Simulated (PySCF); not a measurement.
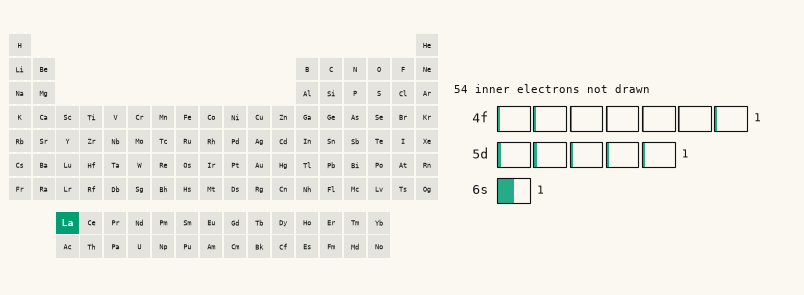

*Left, the place of lanthanum in the periodic table; right, the outer shells of the nominal configuration: a box for each of the 2l + 1 orbitals, shaded by the share of the shell that is filled, with the electron count at the right.*

**Atomic calculation for La**

- system: La, configuration 1s2 2s2 2p6 3s2 3p6 3d10 4s2 4p6 4d10 4f1 5s2 5p6 5d1 6s1, multiplicity 4.
- method: unrestricted HF, ANO-RCC-VTZP, spin-free X2C-1e, Gaussian nucleus (PySCF)

### Summary

- outcome: converged; a filled orbital lies above zero
- total energy: −8488.6245 hartree
- ⟨S²⟩: 3.756
- ⟨L²⟩: 18.05
- SCF iterations: 8
- hardware: 1 CPU thread, shared host
- CPU time: 3.5 s (integrals apart)

### Remarks

The highest filled orbital (4f, 2.98 eV) lies above zero. In Hartree–Fock a filled orbital of a neutral or positive species feels an attractive Coulomb tail and is bound, so this shows that the basis lacks functions of the right size for that shell. Its level and radius, and the total energy, are faults of the basis and not properties of the atom. The driver held the occupations shell by shell, and empty p and d levels lie below the filled 4f. The script shown fixes the counts by irreducible representation only, so by itself it can fall to another configuration. Radii and densities are those of the two-component orbitals, without the picture-change correction, so the innermost s shells come out slightly too small (about 1 % for 1s near Z = 40, more for heavier atoms). This is not the ground configuration of the species. ⟨L²⟩ departs from that of the intended term, so the determinant mixes terms.

### Input file
```python
from pyscf import gto, scf, dft, mp, cc
import basis_set_exchange as bse
mol = gto.M(atom="La 0 0 0", charge=0, spin=3, symmetry="D2h",
            basis=gto.basis.parse(bse.get_basis("ANO-RCC-VTZP", elements=["La"], fmt="nwchem")),
            nucmod="G")
mf = scf.UHF(mol).sfx2c1e()
mf.irrep_nelec = {'Ag': (11, 9), 'B1g': (2, 2), 'B2g': (2, 2), 'B3g': (2, 2), 'B1u': (4, 4), 'B2u': (5, 4), 'B3u': (4, 4)}
mf.kernel()
```

The script is an equivalent of what the driver set up; the driver started from orbitals of its own, so the log can be shorter than this script's would be, and it computed the properties (radii, ⟨L²⟩, response) afterwards. It held the occupations shell by shell, which the script's counts by irreducible representation don't always enforce.

### Output (extracts)
```
damping factor = 0
level_shift factor = 0
DIIS = <class 'pyscf.scf.diis.CDIIS'>
diis_start_cycle = 1
diis_space = 10
diis_damp = 0
SCF conv_tol = 1e-09
SCF conv_tol_grad = None
number electrons alpha = 30  beta = 27
cycle= 1 E= -8488.62412009524  delta_E= -0.00273  |g|= 0.0193  |ddm|= 0.0522
cycle= 2 E= -8488.62440855643  delta_E= -0.000288  |g|= 0.00718  |ddm|= 0.018
cycle= 3 E= -8488.62446333428  delta_E= -5.48e-05  |g|= 0.00106  |ddm|= 0.0124
cycle= 4 E= -8488.62446611158  delta_E= -2.78e-06  |g|= 0.000418  |ddm|= 0.00352
cycle= 5 E= -8488.62446657025  delta_E= -4.59e-07  |g|= 0.00014  |ddm|= 0.0015
cycle= 6 E= -8488.62446665656  delta_E= -8.63e-08  |g|= 1.86e-05  |ddm|= 0.000939
cycle= 7 E= -8488.624466658  delta_E= -1.43e-09  |g|= 4.15e-06  |ddm|= 0.000117
cycle= 8 E= -8488.62446665806  delta_E= -6.73e-11  |g|= 8.24e-07  |ddm|= 2.67e-05
converged SCF energy = -8488.62446665806  <S^2> = 3.7562857  2S+1 = 4.0031416
```

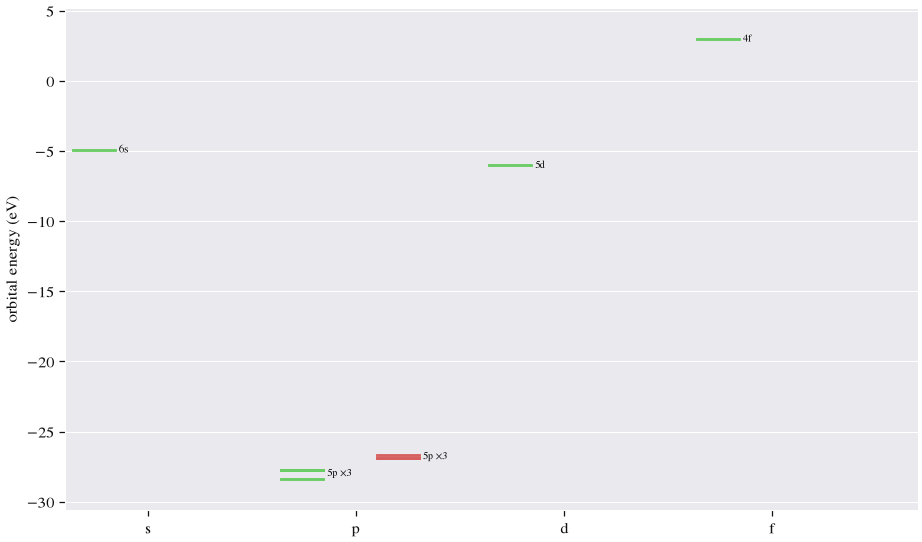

*Orbital energies of the mean field, from the top down to −28.4 eV, by angular momentum, α spin at the left of each column and β at the right; ×n counts the orbitals under one label. Empty levels that the record names by l alone aren't drawn.*

The highest filled orbital is 4f α at 2.98 eV, the lowest empty one s β at 0.333 eV. A filled level above zero isn't a property of the atom (see the remarks).

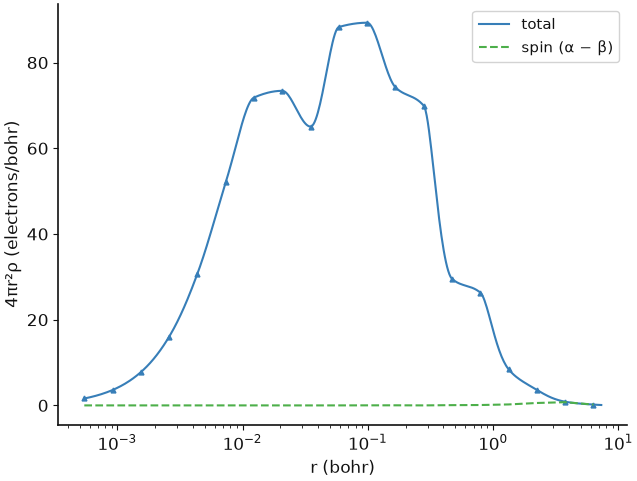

*Spherically averaged radial density 4πr²ρ of the mean field and its spin part; markers are the stored points, which are sparse, and the line is a monotone interpolation between them.*

The largest stored value is 89.3 electrons/bohr at r = 0.099 bohr. Root-mean-square radii of the shells: 4d 0.826, 5s 1.67, 5p 1.94, 5d 3.35, 4f 3.95, 6s 5.06 bohr. That of 4f is set by the basis, since the level lies above zero.
